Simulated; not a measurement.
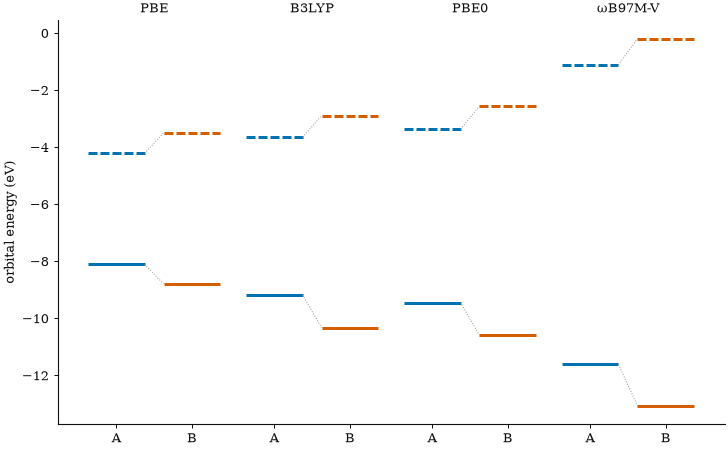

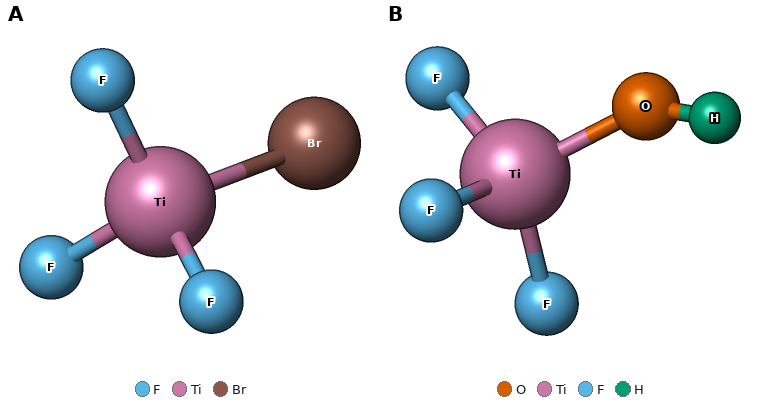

One change: A, TiBrF₃ (SMILES [F][Ti]([F])([F])[Br]), becomes B, TiHOF₃ (SMILES [OH][Ti]([F])([F])[F]). Br on Ti is replaced by OH. HOMO (solid) and LUMO (dashed) computed in def2-TZVPP at PBE0-D4/def2-TZVP geometries, both minima by their frequencies, gas phase.

What does the change do to HOMO and LUMO?

PBE: the HOMO falls by 0.68 eV, the LUMO rises by 0.72 eV, and the separation goes from 3.89 to 5.29 eV. B3LYP: the HOMO falls by 1.14 eV, the LUMO rises by 0.75 eV, and the separation goes from 5.54 to 7.43 eV. PBE0: the HOMO falls by 1.15 eV, the LUMO rises by 0.81 eV, and the separation goes from 6.08 to 8.04 eV. ωB97M-V: the HOMO falls by 1.45 eV, the LUMO rises by 0.91 eV, and the separation goes from 10.50 to 12.86 eV.

Do the functionals agree on the effect?

They agree on the direction for both levels; the HOMO shift lies between −1.45 and −0.68 eV and the LUMO shift between 0.72 and 0.91 eV, while the separations themselves differ by up to 7.6 eV between functionals.
